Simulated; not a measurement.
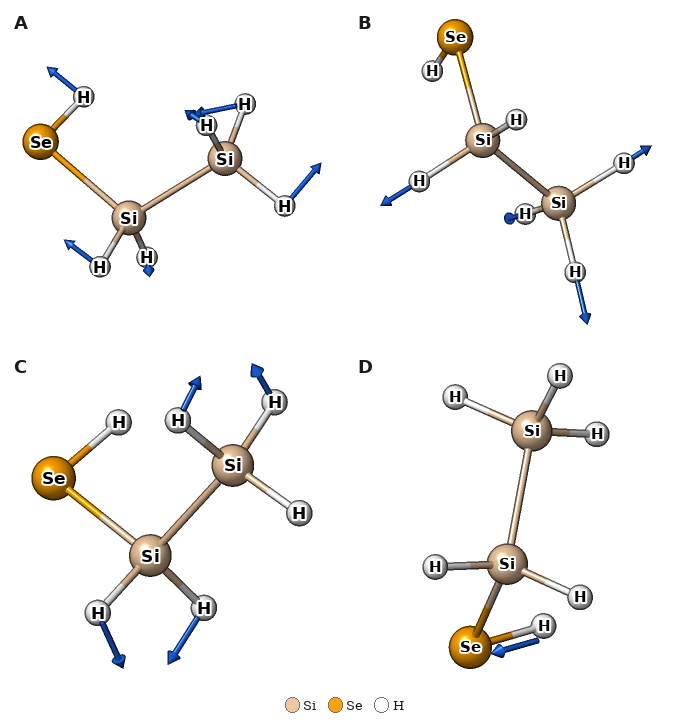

4 normal modes of one molecule or complex, as arrows. Harmonic vibrations computed with RKS PBE0-D4/def2-TZVP at a stationary point of the same level.

> Match the panels to the wavenumbers 494 cm⁻¹, 924 cm⁻¹, 2214 cm⁻¹, 2440 cm⁻¹.

A: 494 cm⁻¹, H–Si–Si bending
B: 2214 cm⁻¹, in-phase stretching of 4 Si–H bonds
C: 924 cm⁻¹, H–Si–H bending
D: 2440 cm⁻¹, Se–H stretching

Time and hardware: the PBE0-D4/def2-TZVP vibrational analysis behind this (9 atoms in its input) took 3 min of wall time on 2 threads of Arm Neoverse V1. The host was shared, so the time is rough. The program was a development build.
